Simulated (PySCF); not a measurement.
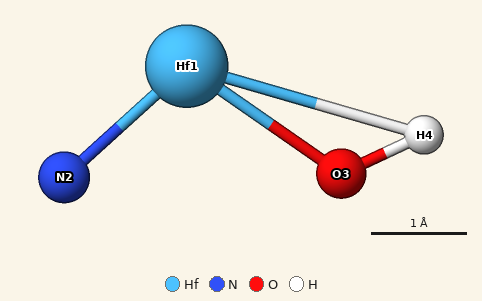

Figure 1. The structure as given in the input (ball-and-stick view, seen on its broad side; atoms are numbered from 1 in the order of the input). Sticks mark near contacts.

## HfNOH: frequency calculation

- system: HfNOH
- method: RKS-based PBE0, Hf def2-TZVP with ECP60, N def2-TZVP, O def2-TZVP, H def2-TZVP; non-relativistic Hamiltonian with a scalar-relativistic core potential; density fitting (PySCF 2.14.0)

### Input
```python
from pyscf import gto, scf, dft
mol = gto.M(atom='''
Hf    -0.172405     0.000000     0.027868
N      0.816525     0.000000     1.462221
O      1.165463     0.000000    -1.435989
H      0.876812     0.000000    -2.352684''',
    basis={'Hf': 'def2-TZVP', 'N': 'def2-TZVP', 'O': 'def2-TZVP', 'H': 'def2-TZVP'},
    ecp={'Hf': 'def2-TZVP'},
    charge=0, spin=0)
mf = dft.RKS(mol, xc='PBE0')
mf.grids.atom_grid = (75, 302)
aux = {'Hf': 'def2-universal-JKFIT', 'N': 'def2-universal-JKFIT', 'O': 'def2-universal-JKFIT', 'H': 'def2-universal-JKFIT'}
mf = mf.density_fit(auxbasis=aux)
mf.conv_tol = 1e-09
mf.diis_space = 10
mf.max_cycle = 60
mf.verbose = 4
mf.kernel()
```

The script is an equivalent of the set-up of the self-consistent field. The run itself was carried out by a driver, which started from the orbitals of the step before it where there was one and computed the further properties.

Machine: 4 threads of Arm Neoverse V2, 24 GiB of memory available, shared host.

Launched with:
```bash
OMP_NUM_THREADS=4 python axn.py task.json out
```

### The program's output
```
init E= -178.422153679785
  HOMO = -0.206476838826862  LUMO = -0.111105240893821  gap/eV = 2.59519
cycle= 1 E= -178.422153679778  delta_E= 6.76e-12  |g|= 6.41e-06  |ddm|= 5.61e-06
  HOMO = -0.206478229596854  LUMO = -0.111105017251763  gap/eV = 2.59524
Extra cycle  E= -178.422153679682  delta_E= 9.57e-11  |g|= 2.14e-05  |ddm|= 1.47e-05
converged SCF energy = -178.422153679682
```

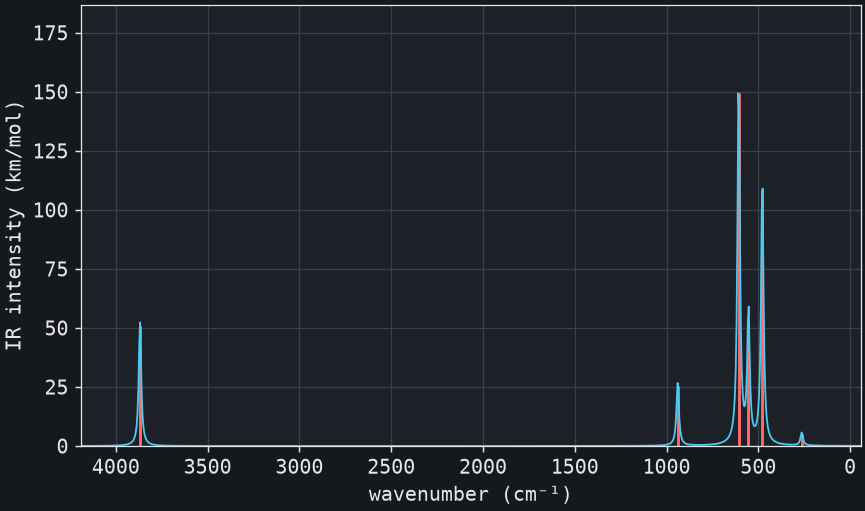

Figure 2. Harmonic infrared spectrum, unscaled: sticks (degenerate modes added up, dark ones marked on the axis) with a Lorentzian envelope of 16 cm⁻¹ full width, scaled to the tallest stick. 6 modes from 263 to 3869 cm⁻¹, none imaginary. The strongest line is at 607 cm⁻¹ (149 km/mol). All modes, in cm⁻¹ (km/mol): 263 (5.3), 478 (108), 554 (54), 607 (149), 939 (26), 3869 (51).

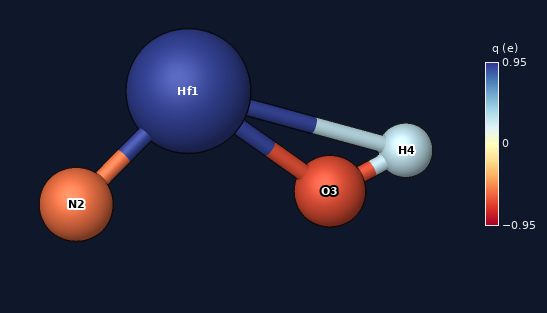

Figure 3. Mulliken charges, as the colour of each atom (ball-and-stick view, seen at a tilt; atoms are numbered from 1 in the order of the input). By element: Hf +0.90, N −0.54, O −0.65 and H +0.30 e.

### Key numbers

- outcome: converged
- total energy: −178.422154 hartree
- HOMO: −5.62 eV
- LUMO: −3.02 eV
- zero-point energy: 0.015287 hartree
- dipole moment: 8.01 D
- wavenumbers, lowest and highest: 263 and 3869 cm⁻¹
- wall time: 41 s (CPU time 2.2 min)
- peak memory: 1.1 GiB
